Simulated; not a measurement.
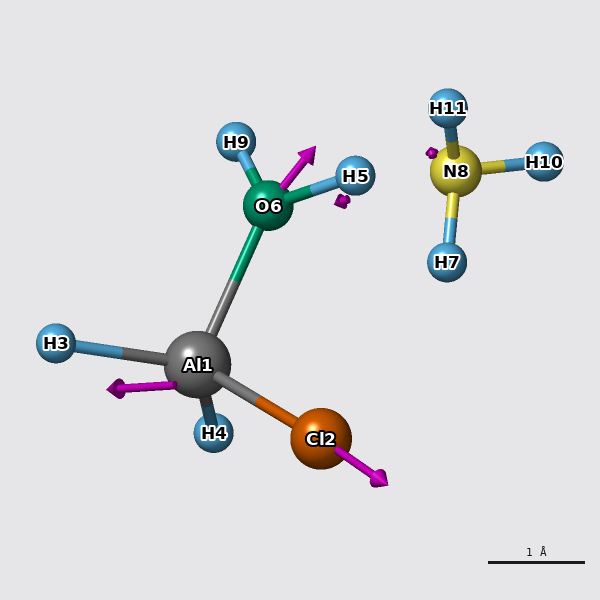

Arrows show the forces on the atoms, 0.5 Å of arrow for 1 eV/Å; forces under a tenth of the largest aren't drawn. Level of theory: PBE0-D4/def2-SVP.

### Which bond do the forces act along most?

Al1–Cl2, now 2.088 Å: the forces push its atoms apart, so a first step downhill lengthens it.

List the force components in the frame of the picture (x right, y up, z towards the viewer), in eV/Å.

| atom | Fx | Fy | Fz |
| --- | --- | --- | --- |
| Al1 | −1.45 | −0.09 | −1.16 |
| Cl2 | 1.06 | −0.74 | 1.23 |
| H3 | 0.00 | 0.00 | 0.00 |
| H4 | 0.00 | 0.00 | 0.00 |
| H5 | −0.30 | −0.12 | −0.20 |
| O6 | 0.71 | 0.89 | 0.17 |
| H7 | 0.03 | −0.14 | 0.09 |
| N8 | −0.05 | 0.21 | −0.14 |
| H9 | 0.00 | 0.00 | 0.00 |
| H10 | 0.00 | 0.00 | 0.00 |
| H11 | 0.00 | 0.00 | 0.00 |

Cost: the PBE0-D4/def2-SVP run behind this (11 atoms in its input) took 2.6 min (wall time) on 4 threads of AMD EPYC. The host was shared, so the time is rough. The program was a development build.
